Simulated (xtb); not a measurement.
GeH₃ClO: molecular dynamics

The run: molecular dynamics of GeH₃ClO, SMILES [OH][GeH2][Cl]. Method and program: GFN1-xTB (xtb 6.7.1).

The run did not end well. The starting geometry was optimised with GFN1-xTB.

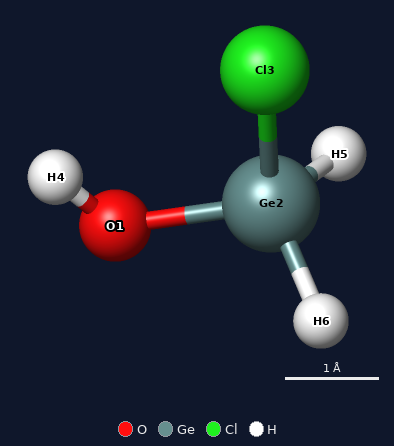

Fig. 1: The structure as given in the input (ball-and-stick view, seen at a tilt; atoms are numbered from 1 in the order of the input). Sticks mark near contacts. Bond lengths as drawn: Cl–Ge 2.13 Å, Ge–H 1.47 Å, Ge–O 1.76 Å and H–O 0.96 Å.

**Input file (geom.xyz)**
```
6

O     -0.45180000    -1.28051700    -0.23045500
Ge     0.43653000     0.20638400     0.09875400
Cl    -1.04932500     1.73327900     0.05689700
H     -1.38989100    -1.19613600    -0.39045900
H      1.41954600     0.42415500    -0.97396200
H      1.03493000     0.11283500     1.43923700
```

**File input.inp**
```
$md
   temp=300
   time=0.2
   step=2
   dump=20
   hmass=1
   shake=0
   nvt=false
$end
```

Run on 1 thread of Intel Xeon @ 2.50GHz (Skylake/Cascade Lake), 189 GiB of memory available, shared host.

Launch command:
```bash
xtb geom.xyz --input input.inp --md --gfn 1 > xtb.out
```

**Log**
```
* xtb version 6.7.1
   ID    Z sym.   atoms
    1    8 O      1
    2   32 Ge     2
    3   17 Cl     3
    4    1 H      4-6

           -------------------------------------------------
          |                Calculation Setup                |
           -------------------------------------------------

          program call               : xtb geom.xyz --input input.inp --md --gfn 1
          coordinate file            : geom.xyz
          omp threads                :                     1

           -------------------------------------------------
          |                 G F N 1 - x T B                 |
           -------------------------------------------------

      * Hamiltonian:
        H0-scaling (s, p, d)           1.850000    2.250000    2.000000
        zeta-weighting                 0.000000
      * Dispersion:
        s8                             2.400000
        a1                             0.630000
        a2                             5.000000
        s9                             0.000000
      * Repulsion:
        kExp                           1.500000
        rExp                           1.000000
      * Coulomb:
        alpha                          2.000000
        third order                    atomic
        anisotropic                    false
      * Halogen bond correction:
        rad-scale                      1.300000
        damping                        0.440000

          ...................................................
          :                      SETUP                      :
          :.................................................:
          :  # basis functions                  30          :
          :  # atomic orbitals                  28          :
          :  # shells                           14          :
          :  # electrons                        20          :
          :  # halogen bonds                     1          :
          :  max. iterations                   250          :
          :  Hamiltonian                  GFN1-xTB          :
          :  restarted?                      false          :
          :  GBSA solvation                  false          :
          :  PC potential                    false          :
          :  electronic temp.          300.0000000     K    :
          :  accuracy                    1.0000000          :
          :  -> integral cutoff          0.2500000E+02      :
          :  -> integral neglect         0.1000000E-07      :
          :  -> SCF convergence          0.1000000E-05 Eh   :
          :  -> wf. convergence          0.2000000E-04 e    :
          :  Broyden damping             0.4000000          :
          :  net charge                          0          :
          :  unpaired electrons                  0          :
          ...................................................

 iter      E             dE          RMSdq      gap      omega  full diag
   1    -12.3370478 -0.123370E+02  0.503E+00    7.54       0.0  T
   2    -12.3409995 -0.395164E-02  0.287E+00    6.72       1.0  T
   3    -12.2918170  0.491824E-01  0.219E+00    7.86       1.0  T
   4    -12.3552176 -0.634006E-01  0.284E-01    7.12       1.0  T
   5    -12.3555420 -0.324359E-03  0.658E-02    7.07       1.0  T
   6    -12.3555953 -0.532662E-04  0.112E-02    7.10       3.6  T
   7    -12.3555960 -0.742022E-06  0.135E-03    7.10      30.3  T
   8    -12.3555960  0.363631E-08  0.902E-04    7.10      45.3  T
   9    -12.3555960 -0.456617E-08  0.316E-04    7.10     129.2  T
  10    -12.3555960 -0.108533E-08  0.179E-05    7.10    2278.4  T
  11    -12.3555960 -0.353317E-11  0.376E-06    7.10   10863.5  T

   *** convergence criteria satisfied after 11 iterations ***

         #    Occupation            Energy/Eh            Energy/eV
      -------------------------------------------------------------
         1        2.0000           -0.9136654             -24.8621
       ...           ...                  ...                  ...
         4        2.0000           -0.5764673             -15.6865
         5        2.0000           -0.5239043             -14.2562
         6        2.0000           -0.5208207             -14.1723
         7        2.0000           -0.4913869             -13.3713
         8        2.0000           -0.4908254             -13.3560
         9        2.0000           -0.4785444             -13.0219
        10        2.0000           -0.4619132             -12.5693 (HOMO)
        11                         -0.2011216              -5.4728 (LUMO)
        12                         -0.1777678              -4.8373
        13                         -0.1657310              -4.5098
        14                         -0.1357866              -3.6949
        15                         -0.1276548              -3.4737
       ...                                ...                  ...
        28                          0.5403325              14.7032
      -------------------------------------------------------------
                  HL-Gap            0.2607916 Eh            7.0965 eV
             Fermi-level           -0.3315174 Eh           -9.0210 eV

 SCC (total)                   0 d,  0 h,  0 min,  0.007 sec
 SCC setup                      ...        0 min,  0.000 sec (  1.415%)
 Dispersion                     ...        0 min,  0.000 sec (  0.423%)
 classical contributions        ...        0 min,  0.000 sec (  0.243%)
 integral evaluation            ...        0 min,  0.002 sec ( 22.961%)
 iterations                     ...        0 min,  0.002 sec ( 33.404%)
 molecular gradient             ...        0 min,  0.003 sec ( 39.249%)
 printout                       ...        0 min,  0.000 sec (  2.152%)

         :::::::::::::::::::::::::::::::::::::::::::::::::::::
         ::                     SUMMARY                     ::
         :::::::::::::::::::::::::::::::::::::::::::::::::::::
         :: total energy             -12.307354863554 Eh    ::
         :: gradient norm              0.000168953786 Eh/a0 ::
         :: HOMO-LUMO gap              7.096501401107 eV    ::
         ::.................................................::
         :: SCC energy               -12.355596006373 Eh    ::
         :: -> electrostatic           0.056874855184 Eh    ::
         :: repulsion energy           0.049780533730 Eh    ::
         :: dispersion energy         -0.001539390910 Eh    ::
         :: halogen bond corr.         0.000000000000 Eh    ::
         :: add. restraining           0.000000000000 Eh    ::
         :: total charge               0.000000000000 e     ::
         :::::::::::::::::::::::::::::::::::::::::::::::::::::

           -------------------------------------------------
          |                Property Printout                |
           -------------------------------------------------

    * Orbital Energies and Occupations

         #    Occupation            Energy/Eh            Energy/eV
      -------------------------------------------------------------
         1        2.0000           -0.9136654             -24.8621
         2        2.0000           -0.7507093             -20.4278
         3        2.0000           -0.6442186             -17.5301
         4        2.0000           -0.5764673             -15.6865
         5        2.0000           -0.5239043             -14.2562
         6        2.0000           -0.5208207             -14.1723
         7        2.0000           -0.4913869             -13.3713
         8        2.0000           -0.4908254             -13.3560
         9        2.0000           -0.4785444             -13.0219
        10        2.0000           -0.4619132             -12.5693 (HOMO)
        11                         -0.2011216              -5.4728 (LUMO)
        12                         -0.1777678              -4.8373
        13                         -0.1657310              -4.5098
        14                         -0.1357866              -3.6949
        15                         -0.1276548              -3.4737
        16                         -0.1208555              -3.2886
        17                         -0.0774043              -2.1063
        18                         -0.0737790              -2.0076
        19                         -0.0629909              -1.7141
        20                         -0.0473706              -1.2890
        21                         -0.0467621              -1.2725
       ...                                ...                  ...
        28                          0.5403325              14.7032
      -------------------------------------------------------------
                  HL-Gap            0.2607916 Eh            7.0965 eV
             Fermi-level           -0.3315174 Eh           -9.0210 eV

  Mulliken/CM5 charges         n(s)   n(p)   n(d)
     1O    -0.57921 -0.78416   1.701  4.878  0.000
     2Ge    0.41008  0.28016   1.260  1.715  0.615
     3Cl   -0.11163 -0.09969   1.935  5.187 -0.011
     4H     0.34686  0.52448   0.653  0.000  0.000
     5H    -0.03333  0.03929   1.033  0.000  0.000
     6H    -0.03277  0.03992   1.033  0.000  0.000

Wiberg/Mayer (AO) data.
largest (>0.10) Wiberg bond orders for each atom

 ---------------------------------------------------------------------------
     #   Z sym  total        # sym  WBO       # sym  WBO       # sym  WBO
 ---------------------------------------------------------------------------
     1   8 O    2.107 --     2 Ge   1.151     4 H    0.861
     2  32 Ge   4.318 --     3 Cl   1.326     1 O    1.151     6 H    0.913
                             5 H    0.913
     3  17 Cl   1.426 --     2 Ge   1.326
     4   1 H    0.888 --     1 O    0.861
     5   1 H    1.003 --     2 Ge   0.913
     6   1 H    1.003 --     2 Ge   0.913
 ---------------------------------------------------------------------------

Topologies differ in total number of bonds
Writing topology from bond orders to xtbtopo.mol

 dipole moment from electron density (au)
     X       Y       Z
  -0.0601   0.0854  -0.0196  total (Debye):    0.270

           -------------------------------------------------
          | TOTAL ENERGY              -12.307354863554 Eh   |
          | GRADIENT NORM               0.000168953786 Eh/α |
          | HOMO-LUMO GAP               7.096501401107 eV   |
           -------------------------------------------------
           -------------------------------------------------
          |               Molecular Dynamics                |
           -------------------------------------------------
 trajectories on xtb.trj or xtb.trj.<n>

 MD time /ps        :    0.20
 dt /fs             :    2.00
 SCC accuracy       :    2.00
 temperature /K     :  300.00
 max steps          :   100
 block length (av.) :  2500
 dumpstep(trj) /fs  :   20.00    10
 dumpstep(coords)/fs: 1000.00   500
 H atoms mass (amu) :     1
 # deg. of freedom  :    18
 SHAKE off
         time (ps)    <Epot>      Ekin   <T>   T     Etot       error
      0    0.00      0.00000   0.0428    0.    0.   -12.26460   -0.0000
  -12.053697503406001        18618.029734854073
 MD is unstable, emergency exit
 but still taking it as converged!
 average properties
 Epot               :  -12.086172204080153
 Epot (accurate SCC):  -12.287571252596067
 Ekin               :   2.7103874144874099E-002
 Etot               :  -12.059068329935279
 T                  :   950.97051083404244
 normal exit of md()

------------------------------------------------------------------------
------------------------------------------------------------------------
 total:
 *  cpu-time:     0 d,  0 h,  0 min,  0.483 sec
 * ratio c/w:     1.000 speedup
 SCF:
 *  cpu-time:     0 d,  0 h,  0 min,  0.007 sec
 * ratio c/w:     0.986 speedup
 MD:
 *  cpu-time:     0 d,  0 h,  0 min,  0.469 sec
 * ratio c/w:     1.000 speedup
```

**Standard error**
```
normal termination of xtb
```

**Trajectory as extended XYZ (Å, eV, eV/Å), 7 frames, from step=0 to step=6**
```
6
Properties=species:S:1:pos:R:3 step=0 time_fs=0.0 energy=-334.90019
O    -0.4518   -1.2805   -0.2304
Ge    0.4365    0.2064    0.0988
Cl   -1.0493    1.7333    0.0569
H    -1.3899   -1.1961   -0.3905
H     1.4196    0.4242   -0.9740
H     1.0349    0.1128    1.4392
6
Properties=species:S:1:pos:R:3 step=1 time_fs=20.0 energy=-334.40567
O    -0.4130   -1.3468   -0.1883
Ge    0.4008    0.2182    0.0717
Cl   -0.9993    1.7321    0.0731
H    -1.0913   -1.7469   -0.8867
H     1.6839    0.2195   -0.7072
H     0.6470    0.0202    1.4741
6
Properties=species:S:1:pos:R:3 step=2 time_fs=40.0 energy=-333.90496
O    -0.3844   -1.3781   -0.1920
Ge    0.3914    0.1763    0.0851
Cl   -1.0150    1.8053    0.0619
H    -0.3813   -1.4297   -1.0212
H     1.1633    0.6785   -1.0877
H     1.2425    0.1926    1.4717
6
Properties=species:S:1:pos:R:3 step=3 time_fs=60.0 energy=-333.88680
O    -0.3839   -1.3580   -0.2107
Ge    0.4097    0.1652    0.0933
Cl   -1.0582    1.8526    0.0656
H    -0.2404   -2.0015   -1.1375
H     1.1978    0.2411   -1.1025
H     1.2605    0.0039    1.1700
6
Properties=species:S:1:pos:R:3 step=4 time_fs=80.0 energy=-334.36012
O    -0.4961   -1.3687   -0.1828
Ge    0.4242    0.1913    0.0620
Cl   -1.0321    1.7861    0.0861
H    -0.0967   -2.0445   -0.8132
H     1.6061    0.7055   -0.7702
H     0.5236    0.2214    1.6144
6
Properties=species:S:1:pos:R:3 step=5 time_fs=100.0 energy=-334.54488
O    -0.5215   -1.2138   -0.2236
Ge    0.4095    0.2149    0.0791
Cl   -1.0079    1.6922    0.0678
H    -0.0587   -2.0909   -0.4690
H     1.5133    0.1764   -0.8720
H     1.1972   -0.0688    1.4287
6
Properties=species:S:1:pos:R:3 step=6 time_fs=120.0 energy=-332.85625
O    -0.6391   -1.1598   -0.2971
Ge    0.4560    0.2056    0.1058
Cl   -1.0387    1.6692    0.0482
H    -0.1059   -2.3415   -0.0107
H     1.0830    0.6502   -1.1570
H     1.2705    0.3356    1.1930
```

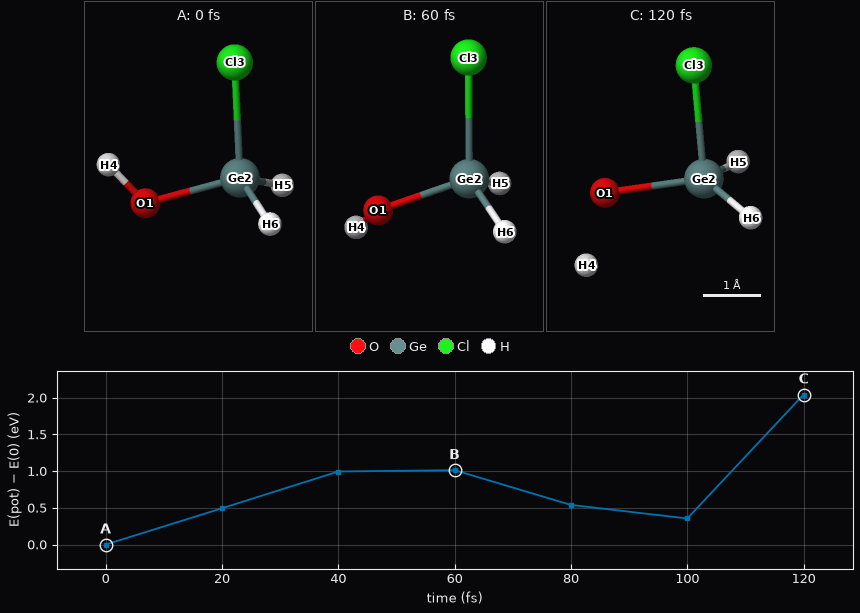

Fig. 2: Frames of the molecular dynamics (ball-and-stick, seen at a tilt) above the curves, on which the letters mark them. The trajectory kept here has 7 frames over 120 fs. The potential energy ends 2.044 eV above its first value. After an unweighted best fit of the last frame on the first, the root-mean-square displacement is 0.58 Å, and H4 has moved furthest (1.01 Å).

**What the run reported**

```json
{"quantity": "outcome", "value": "not converged"}
{"quantity": "trajectory", "value": "7 frames kept, 120 fs"}
{"quantity": "electrons treated", "value": "20"}
{"quantity": "potential energy (first step)", "value": "−12.307355 hartree"}
{"quantity": "dispersion energy (first step)", "value": "−0.001539 hartree"}
{"quantity": "basis functions (first step)", "value": "30"}
{"quantity": "wall time", "value": "0.53 s"}
{"quantity": "peak memory", "value": "0.071 GiB"}
```

Settings noted for this run: method = gfn1-xtb; task = md; geo = {"prev": "A"}; x = {"md_temperature": 300, "md_time": 0.2, "time_step": 2, "md_dump": 20, "hydrogen_mass": 1, "shake": 0, "nvt": "false"}. The run did not converge. Its last values aren't those of a finished run.
